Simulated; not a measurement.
# CH2NO (SMILES C=N[O]) at UCAM-B3LYP/STO-3G

What is the energy change on altering one bond length of CH2NO at UCAM-B3LYP/STO-3G? 

Program for the calculation: unnamed code.

58 further runs of the same task are left out: 58 set aside as unsound or not needed.

## (1) The molecule

CH2NO: 5 atoms, total charge 0, spin state doublet. SMILES: `C=N[O]`. The coordinates come from a GFN2-xTB relaxation.

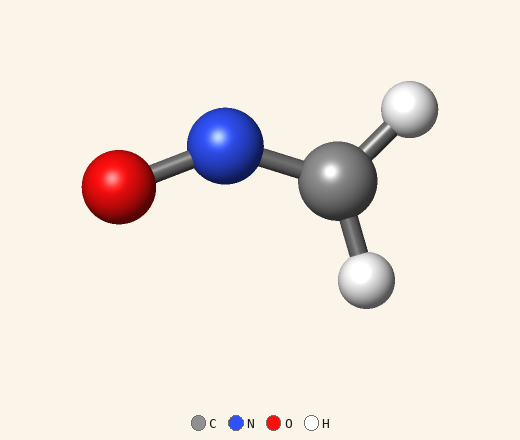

The structure, seen from a chosen angle (carbon grey, nitrogen blue, oxygen red, hydrogen white).

## (2) A single-point energy at UCAM-B3LYP/STO-3G

Input file run.yaml:

```yaml
crystal:
  periodic: [false, false, false]
  atoms:
    - {symbol: C, position_ang: [-0.360350, 0.293030, -0.157290]}
    - {symbol: "N", position_ang: [0.651970, -0.149800, 0.425370]}
    - {symbol: O, position_ang: [1.319840, -1.154690, 0.548480]}
    - {symbol: H, position_ang: [-0.973290, -0.307680, -0.826120]}
    - {symbol: H, position_ang: [-0.638170, 1.319140, 0.009570]}
basis:
  gaussian:
    orbitals: STO-3G
total_charge: 0
magnetization:
  spin_polarized: true
  initial_magnetization: 1
hamiltonian:
  xc: {name: CAM-B3LYP}
accuracy: high
```

Started as:

```console
$ dft run run.yaml --threads 1 --pin off --max-ram 2610MiB --events-out events.jsonl --progress --plain --runs-dir runs
```

The log of the run:

```text
Warning: RAYON_NUM_THREADS=1 ignored (pool sized by the plan → 1); use --threads N
Functional definition: CAM-B3LYP
  name "CAM-B3LYP"
  parameter alpha = 0.19
  parameter beta = 0.46
  parameter omega = 0.33/bohr
  parameter ac = 0.81
  exchange = (1 - alpha - beta)*b88_x + beta*b88_x_sr(omega) + alpha*exact_x + beta*exact_x_lr(omega)
  correlation = (1 - ac)*vwn5_c + ac*lyp_c
296 factors; integrals over basis functions are off by at most 2.3e-8 eV
145 factors; integrals over basis functions are off by at most 8.2e-10 eV
mean field evaluation 1: about -4538.6368 eV, gradient 1.2e1 eV
mean field evaluation 2: about -4537.6363 eV, gradient 2.0e1 eV
mean field evaluation 4: about -4539.6285 eV, gradient 1.2e0 eV
mean field evaluation 8: about -4539.6111 eV, gradient 6.3e-2 eV
mean field evaluation 16: about -4539.6115 eV, gradient 2.2e-5 eV
mean field -4539.61153977 eV, -166.8276470272 hartree, gradient 2.1e-8 eV, S^2 0.760632; 0 other end points of the search recorded, 0 dependent functions left out
reference -4539.61155086 eV, -166.8276474349 hartree; 12, 11 occupied and 5, 6 virtual orbitals, 296 factors
Total energy: -4539.61155086 eV, -166.8276474349 hartree
```

Wall time 1.7 s (1 thread of Arm Neoverse V2, shared host); peak memory 0.12 GiB.

## (3) The distorted shape, same level

Input file molecule.yaml:

```yaml
crystal:
  periodic: [false, false, false]
  atoms:
    - {symbol: C, position_ang: [-0.290892, 0.036491, -0.199007]}
    - {symbol: "N", position_ang: [0.721428, -0.406339, 0.383653]}
    - {symbol: O, position_ang: [1.389298, -1.411229, 0.506763]}
    - {symbol: H, position_ang: [-0.903832, -0.564219, -0.867837]}
    - {symbol: H, position_ang: [-0.638170, 1.319140, 0.009570]}
basis:
  gaussian:
    orbitals: STO-3G
magnetization:
  spin_polarized: true
  initial_magnetization: 1
hamiltonian:
  xc: {name: CAM-B3LYP}
accuracy: high
```

Started as:

```console
$ dft run molecule.yaml --threads 1 --pin off --max-ram 2610MiB --events-out events.jsonl --progress --plain --runs-dir runs
```

The log of the run:

```text
Warning: RAYON_NUM_THREADS=1 ignored (pool sized by the plan → 1); use --threads N
Functional definition: CAM-B3LYP
  name "CAM-B3LYP"
  parameter alpha = 0.19
  parameter beta = 0.46
  parameter omega = 0.33/bohr
  parameter ac = 0.81
  exchange = (1 - alpha - beta)*b88_x + beta*b88_x_sr(omega) + alpha*exact_x + beta*exact_x_lr(omega)
  correlation = (1 - ac)*vwn5_c + ac*lyp_c
295 factors; integrals over basis functions are off by at most 3.4e-9 eV
148 factors; integrals over basis functions are off by at most 6.1e-10 eV
mean field evaluation 1: about -4537.7049 eV, gradient 1.3e1 eV
mean field evaluation 2: about -4536.5260 eV, gradient 2.1e1 eV
mean field evaluation 4: about -4538.7687 eV, gradient 1.3e0 eV
mean field evaluation 8: about -4538.7363 eV, gradient 6.9e-2 eV
mean field evaluation 16: about -4538.7367 eV, gradient 7.5e-5 eV
mean field -4538.73674439 eV, -166.7954988899 hartree, gradient 9.8e-8 eV, S^2 0.761147; 0 other end points of the search recorded, 0 dependent functions left out
reference -4538.73675569 eV, -166.7954993052 hartree; 12, 11 occupied and 5, 6 virtual orbitals, 295 factors
Total energy: -4538.73675569 eV, -166.7954993052 hartree
```

Run time: 1.7 s. Hardware: 1 thread of Arm Neoverse V2, shared host; peak memory 0.12 GiB.

## (4) Results

At UCAM-B3LYP/STO-3G:

| quantity | value |
| --- | --- |
| first shape: total energy | -166.82765 Eh |
| first shape: ⟨S²⟩ | 0.761 |
| distorted shape: total energy | -166.79550 Eh |
| distorted shape: ⟨S²⟩ | 0.761 |
| energy change with the C1–H5 bond stretched from 1.076 to 1.345 Å | 0.875 eV |

What this shows: With the C1–H5 bond stretched from 1.076 to 1.345 Å the energy rises by 0.87 eV (84.4 kJ/mol). The first shape isn't relaxed at this level, so the change isn't measured from a minimum. The minimal basis adds a large error of its own.
